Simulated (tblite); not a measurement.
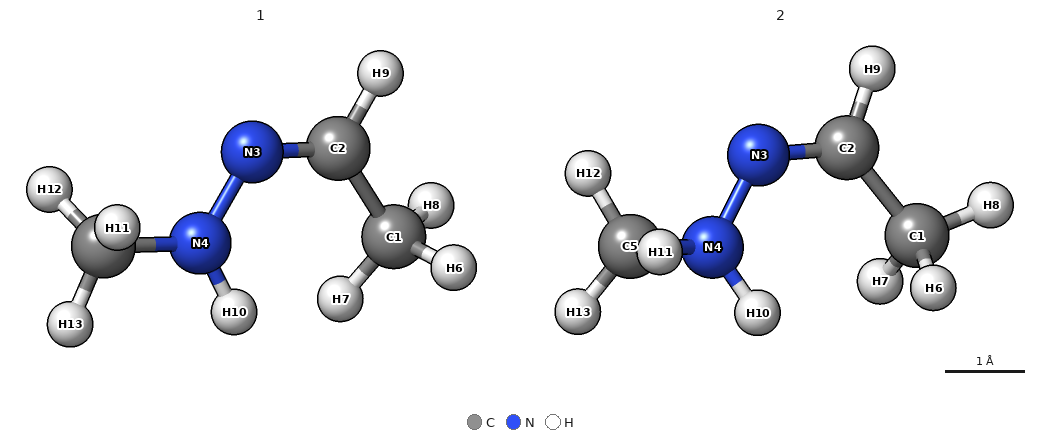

Two geometries of C3H8N2, drawn at one scale. One is the start of a relaxation, the other its converged end. Style: ball-and-stick. Shown from a free direction.

Level of theory: GFN2-xTB geometry optimisation, gas phase (tblite 0.8.0). 

> Which geometry has the lower energy?

Structure 2 is the relaxed one. After 91 geometry steps the energy has fallen by 0.151 eV. H8 moves most after the best rigid fit: 0.78 Å. By element the largest moves are H 0.78 Å, N 0.35 Å, C 0.25 Å. Near-neighbour distances that change, for instance: C2–H9 1.104 → 1.079 Å, C2–N3 1.281 → 1.267 Å, N3–N4 1.352 → 1.340 Å, C5–H12 1.098 → 1.088 Å. Bond angles that change, for instance: C5–N4–H10 119.3° → 115.2°, N3–N4–C5 119.6° → 115.5°, C1–C2–H9 114.4° → 118.1°. Groups turn about C1–C2 by about 45°, N4–C5 by about 35°.
